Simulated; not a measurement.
# H₁₅O₇ (charge +1): geometry relaxation (part 1 of 2)

The run: geometry relaxation of H₁₅O₇, charge +1. Method and program: RKS PBE0-D4/def2-SVP.

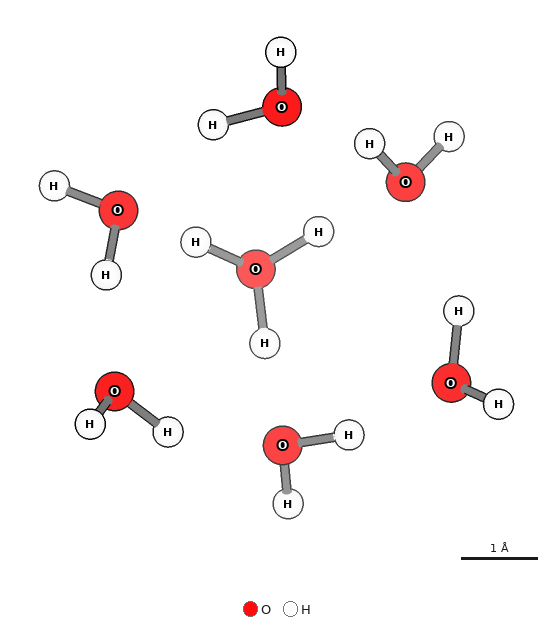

Fig. 1: The starting structure (ball-and-stick view, seen at a tilt).

## Input
```yaml
crystal:
  periodic: [false, false, false]
  atoms:
    - { symbol: O, position_ang: [0.98613429, 2.03878702, -0.19187971] }
    - { symbol: O, position_ang: [-0.82798294, -2.60853149, 0.0542676] }
    - { symbol: O, position_ang: [-0.49809783, 1.01360683, -2.41270316] }
    - { symbol: O, position_ang: [-2.12161918, -0.18811774, -0.77283336] }
    - { symbol: O, position_ang: [2.68379802, 0.20182556, 0.51208345] }
    - { symbol: O, position_ang: [0.57388443, -1.26110062, 1.77838406] }
    - { symbol: O, position_ang: [-0.78063479, 0.79740552, 1.15252521] }
    - { symbol: H, position_ang: [1.76241581, 1.43914889, -0.01550266] }
    - { symbol: H, position_ang: [1.2568004, 2.93845512, 0.01668464] }
    - { symbol: H, position_ang: [-1.4131843, -2.02004093, -0.44462082] }
    - { symbol: H, position_ang: [-0.76741099, -3.44379996, -0.41378892] }
    - { symbol: H, position_ang: [0.13365056, 1.5615397, -1.92411226] }
    - { symbol: H, position_ang: [-0.48464557, 1.2853066, -3.33284059] }
    - { symbol: H, position_ang: [-3.0655552, -0.04021264, -0.88644624] }
    - { symbol: H, position_ang: [-1.64594739, 0.23972742, -1.53558488] }
    - { symbol: H, position_ang: [3.54214594, -0.11640366, 0.22504284] }
    - { symbol: H, position_ang: [2.23673061, -0.51164385, 0.99059763] }
    - { symbol: H, position_ang: [0.57910573, -1.62403137, 2.6697577] }
    - { symbol: H, position_ang: [0.13422672, -1.92605834, 1.18065647] }
    - { symbol: H, position_ang: [-0.10632918, 1.40428436, 0.67746141] }
    - { symbol: H, position_ang: [-0.26393158, -0.00339442, 1.52890642] }
    - { symbol: H, position_ang: [-1.42791354, 0.44160799, 0.44451516] }
total_charge: 1
basis:
  gaussian: { orbitals: def2-SVP }
hamiltonian:
  xc: pbe0
  dispersion: d4
relax:
  f_tol: 0.004
  max_steps: 80
```

Launched with:
```bash
dft run input.yaml --threads 8 --pin off --max-ram 22528MiB --backend cpu --events-out ev --progress --plain --runs-dir out
```

## What the program printed
```
The last accepted step is kept in [file] (removed where the run ends without a failure and the disk answers)
Engine: dft, aarch64-unknown-linux-gnu
Functional definition: PBE0
  parameter a = 0.25
  parameter kappa = 0.804
  parameter beta = 0.06672455060314922
  exchange = (1 - a)*pbe_x(kappa = kappa, mu = beta*pi^2/3) + a*exact_x
  correlation = pbe_c(beta = beta)
1819 factors; integrals over basis functions are off by at most 3.5e-4 eV
mean field evaluation 1: about -14518.9129 eV, gradient 1.2e2 eV
mean field evaluation 2: about -14505.6916 eV, gradient 1.5e2 eV
mean field evaluation 4: about -14543.6292 eV, gradient 4.6e0 eV
mean field evaluation 8: about -14543.6612 eV, gradient 1.9e-1 eV
mean field -14543.66125895 eV, -534.4696932188 hartree, gradient 4.5e-5 eV, S^2 0.000000; 0 other end points of the search recorded, 0 dependent functions left out
the calculation of the forces begins
reference -14543.66129376 eV, -534.4696944979 hartree; 35, 35 occupied and 138, 138 virtual orbitals, 1819 factors
relax step   1: F+E_penalty+E_count = -14543.89309221 eV  Δ(F+E_penalty+E_count) = +0.000e0 eV  max|allowed force component| = 3.077e-1 eV/Å  Δτ_max = 0.0000 Å  (25 SCF iters, accepted)
these checks for a lower state are left out or cut short: starts, cluster_reference, orbital_swaps, neighbouring_geometries, increment
1819 factors; integrals over basis functions are off by at most 3.6e-4 eV
mean field evaluation 16: about -14543.6324 eV, gradient 4.3e0 eV
mean field -14543.68634427 eV, -534.4706150871 hartree, gradient 4.8e-5 eV, S^2 0.000000; 0 other end points of the search recorded, 0 dependent functions left out
the calculation of the forces begins
reference -14543.68637864 eV, -534.4706163503 hartree; 35, 35 occupied and 138, 138 virtual orbitals, 1819 factors
relax step   2: F+E_penalty+E_count = -14543.92296193 eV  Δ(F+E_penalty+E_count) = -2.987e-2 eV  max|allowed force component| = 1.761e-1 eV/Å  Δτ_max = 0.0787 Å  (23 SCF iters, accepted)
these checks for a lower state are left out or cut short: starts, cluster_reference, orbital_swaps, neighbouring_geometries, increment
1819 factors; integrals over basis functions are off by at most 3.7e-4 eV
mean field -14543.69733925 eV, -534.4710191453 hartree, gradient 1.9e-5 eV, S^2 0.000000; 0 other end points of the search recorded, 0 dependent functions left out
the calculation of the forces begins
reference -14543.69737291 eV, -534.4710203823 hartree; 35, 35 occupied and 138, 138 virtual orbitals, 1819 factors
relax step   3: F+E_penalty+E_count = -14543.93964651 eV  Δ(F+E_penalty+E_count) = -1.668e-2 eV  max|allowed force component| = 1.867e-1 eV/Å  Δτ_max = 0.1289 Å  (28 SCF iters, accepted)
these checks for a lower state are left out or cut short: starts, cluster_reference, orbital_swaps, neighbouring_geometries, increment
1819 factors; integrals over basis functions are off by at most 4.0e-4 eV
mean field evaluation 32: about -14543.6999 eV, gradient 1.0e-4 eV
mean field -14543.69986042 eV, -534.4711117965 hartree, gradient 1.3e-5 eV, S^2 0.000000; 0 other end points of the search recorded, 0 dependent functions left out
the calculation of the forces begins
reference -14543.69989373 eV, -534.4711130208 hartree; 35, 35 occupied and 138, 138 virtual orbitals, 1819 factors
relax step   4: F+E_penalty+E_count = -14543.94165520 eV  Δ(F+E_penalty+E_count) = -2.009e-3 eV  max|allowed force component| = 9.824e-2 eV/Å  Δτ_max = 0.0895 Å  (28 SCF iters, accepted)
these checks for a lower state are left out or cut short: starts, cluster_reference, orbital_swaps, neighbouring_geometries, increment
1819 factors; integrals over basis functions are off by at most 3.9e-4 eV
mean field -14543.70549866 eV, -534.4713189982 hartree, gradient 4.7e-5 eV, S^2 0.000000; 0 other end points of the search recorded, 0 dependent functions left out
the calculation of the forces begins
reference -14543.70553218 eV, -534.4713202299 hartree; 35, 35 occupied and 138, 138 virtual orbitals, 1819 factors
relax step   5: F+E_penalty+E_count = -14543.94720161 eV  Δ(F+E_penalty+E_count) = -5.546e-3 eV  max|allowed force component| = 6.354e-2 eV/Å  Δτ_max = 0.0434 Å  (24 SCF iters, accepted)
these checks for a lower state are left out or cut short: starts, cluster_reference, orbital_swaps, neighbouring_geometries, increment
1819 factors; integrals over basis functions are off by at most 4.0e-4 eV
mean field -14543.70590502 eV, -534.4713339316 hartree, gradient 4.7e-5 eV, S^2 0.000000; 0 other end points of the search recorded, 0 dependent functions left out
the calculation of the forces begins
reference -14543.70593851 eV, -534.4713351621 hartree; 35, 35 occupied and 138, 138 virtual orbitals, 1819 factors
relax step   6: F+E_penalty+E_count = -14543.94784895 eV  Δ(F+E_penalty+E_count) = -6.473e-4 eV  max|allowed force component| = 6.316e-3 eV/Å  Δτ_max = 0.0184 Å  (24 SCF iters, accepted)
these checks for a lower state are left out or cut short: starts, cluster_reference, orbital_swaps, neighbouring_geometries, increment
1819 factors; integrals over basis functions are off by at most 4.0e-4 eV
mean field -14543.70584193 eV, -534.4713316131 hartree, gradient 1.6e-5 eV, S^2 0.000000; 0 other end points of the search recorded, 0 dependent functions left out
the calculation of the forces begins
reference -14543.70587541 eV, -534.4713328433 hartree; 35, 35 occupied and 138, 138 virtual orbitals, 1819 factors
relax step   7: F+E_penalty+E_count = -14543.94792513 eV  Δ(F+E_penalty+E_count) = -7.618e-5 eV  max|allowed force component| = 2.592e-3 eV/Å  Δτ_max = 0.0141 Å  (23 SCF iters, accepted)
these checks for a lower state are left out or cut short: starts, cluster_reference, orbital_swaps, neighbouring_geometries, increment
1819 factors; integrals over basis functions are off by at most 4.0e-4 eV
mean field -14543.70559094 eV, -534.4713223894 hartree, gradient 4.8e-5 eV, S^2 0.000000; 0 other end points of the search recorded, 0 dependent functions left out
the calculation of the forces begins
reference -14543.70562440 eV, -534.4713236188 hartree; 35, 35 occupied and 138, 138 virtual orbitals, 1819 factors
relax step   8: F+E_penalty+E_count = -14543.94797096 eV  Δ(F+E_penalty+E_count) = -4.583e-5 eV  max|allowed force component| = 7.648e-3 eV/Å  Δτ_max = 0.0265 Å  (24 SCF iters, accepted)
these checks for a lower state are left out or cut short: starts, cluster_reference, orbital_swaps, neighbouring_geometries, increment
1819 factors; integrals over basis functions are off by at most 4.0e-4 eV
mean field -14543.70555624 eV, -534.4713211143 hartree, gradient 1.6e-5 eV, S^2 0.000000; 0 other end points of the search recorded, 0 dependent functions left out
the calculation of the forces begins
reference -14543.70558970 eV, -534.4713223437 hartree; 35, 35 occupied and 138, 138 virtual orbitals, 1819 factors
relax step   9: F+E_penalty+E_count = -14543.94797692 eV  Δ(F+E_penalty+E_count) = -5.954e-6 eV  max|allowed force component| = 3.333e-3 eV/Å  Δτ_max = 0.0048 Å  (21 SCF iters, accepted)
1819 factors; integrals over basis functions are off by at most 4.0e-4 eV
mean field evaluation 64: about -14519.6181 eV, gradient 1.2e2 eV
```

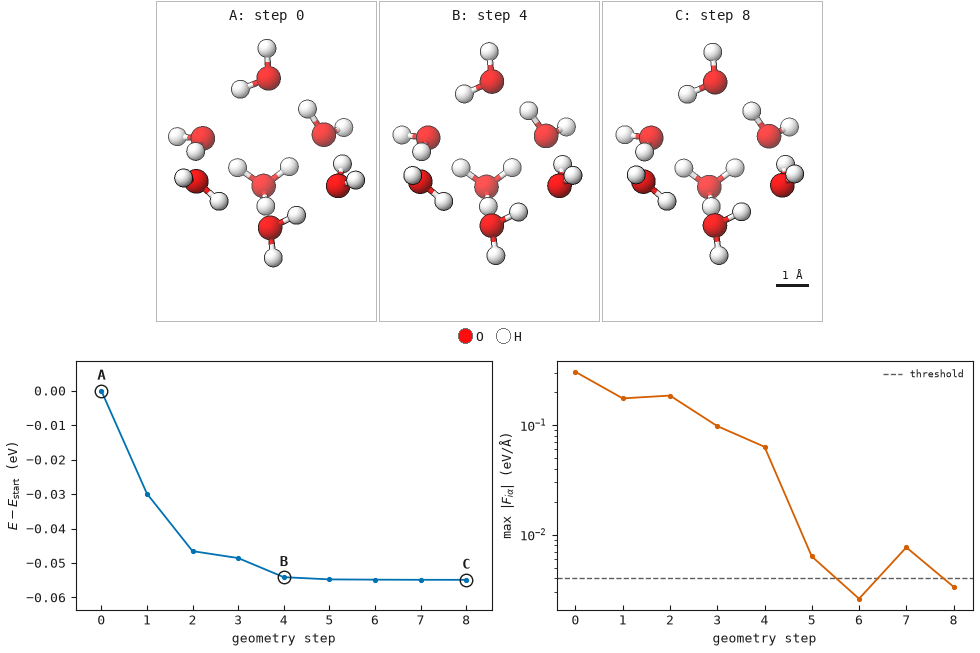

Fig. 2: Frames of the relaxation (ball-and-stick view, seen at a tilt) above the curves, on which the letters mark them (the first geometry is step 0 here and step 1 in the log).

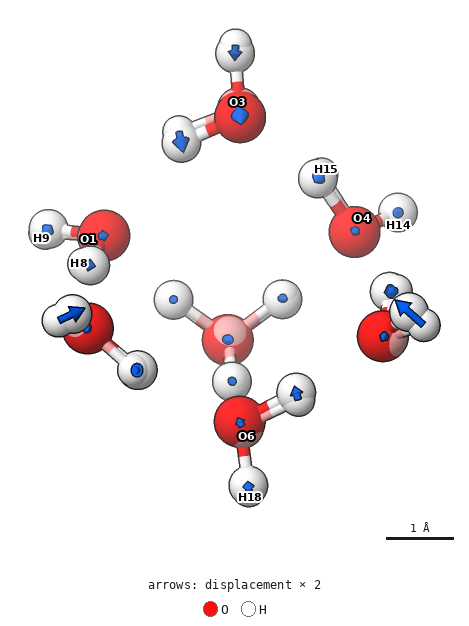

Fig. 3: Start (faint) and end (solid) with the displacements as blue arrows, magnified 2 times (ball-and-stick view, seen at a tilt). The two geometries are laid on each other by the best rigid fit. The atom that moves furthest after the best rigid fit is H11 (0.30 Å). By element the largest moves are H 0.30 Å, O 0.19 Å. Among the contacts that change: O1–H8 0.997 → 1.013 Å, O2–H10 0.968 → 0.977 Å. Over 8 geometry steps the energy falls by 0.055 eV. The largest force component goes from 0.31 to 0.0033 eV/Å. (Atoms are counted from 1 in the order of the input.)

```
mean field -14543.70555624 eV, -534.4713211143 hartree, gradient 1.6e-5 eV, S^2 0.000000; 1 other end points of the search recorded, 0 dependent functions left out
the calculation of the forces begins
reference -14543.70558970 eV, -534.4713223437 hartree; 35, 35 occupied and 138, 138 virtual orbitals, 1819 factors
Total energy: -14543.94801037 eV, -534.4802311391 hartree
Atom 0 at     0.946224     1.974291    -0.225568 Å, force     0.000330     0.001726    -0.000484 eV/Å
Atom 1 at    -0.814540    -2.533400     0.057948 Å, force    -0.002064    -0.000572    -0.002144 eV/Å
Atom 2 at    -0.404374     0.859759    -2.341781 Å, force    -0.000248     0.002175     0.000257 eV/Å
Atom 3 at    -2.069978    -0.214078    -0.734090 Å, force    -0.002345    -0.000495     0.000711 eV/Å
Atom 4 at     2.620606     0.216778     0.532471 Å, force     0.003333    -0.002559     0.000643 eV/Å
Atom 5 at     0.587945    -1.207403     1.717408 Å, force     0.000658    -0.000636     0.002957 eV/Å
Atom 6 at    -0.817419     0.843631     1.208382 Å, force    -0.001720     0.002862     0.003111 eV/Å
Atom 7 at     1.716677     1.349214    -0.021893 Å, force    -0.000772    -0.000597    -0.000867 eV/Å
Atom 8 at     1.260670     2.874276    -0.067737 Å, force     0.000040    -0.000069     0.000440 eV/Å
Atom 9 at    -1.404961    -1.897316    -0.390178 Å, force     0.003225    -0.000535     0.001067 eV/Å
Atom 10 at    -0.617796    -3.239007    -0.566997 Å, force    -0.000139     0.001088     0.001517 eV/Å
Atom 11 at     0.172359     1.433169    -1.799603 Å, force    -0.000187    -0.002278    -0.000617 eV/Å
Atom 12 at    -0.491013     1.273425    -3.207262 Å, force     0.000223    -0.000455     0.000479 eV/Å
Atom 13 at    -3.008358    -0.080317    -0.920114 Å, force     0.000048     0.000861     0.000264 eV/Å
Atom 14 at    -1.539635     0.189463    -1.492884 Å, force     0.001557    -0.000090    -0.000505 eV/Å
Atom 15 at     3.369065    -0.211926     0.104510 Å, force    -0.002243     0.001743     0.001340 eV/Å
Atom 16 at     2.118404    -0.469521     1.013231 Å, force    -0.000587     0.001224    -0.002836 eV/Å
Atom 17 at     0.605301    -1.624778     2.589003 Å, force    -0.000784     0.000033    -0.000003 eV/Å
Atom 18 at     0.134257    -1.854969     1.086053 Å, force     0.000383     0.000175    -0.001620 eV/Å
Atom 19 at    -0.141972     1.427792     0.703878 Å, force     0.000248    -0.001142    -0.000556 eV/Å
Atom 20 at    -0.283981     0.039307     1.558595 Å, force     0.001162    -0.001196    -0.001120 eV/Å
Atom 21 at    -1.451839     0.469970     0.497196 Å, force    -0.000118    -0.001264    -0.002036 eV/Å
Dipole moment:     0.014087     0.040832    -0.339087 e Å
```

The PBE0-D4/def2-SVP relaxation behind this (22 atoms in its input) took 34 s of wall time on 8 threads of Arm Neoverse N1, with a peak memory of 0.56 GiB. The host was shared, and the program was a development build.
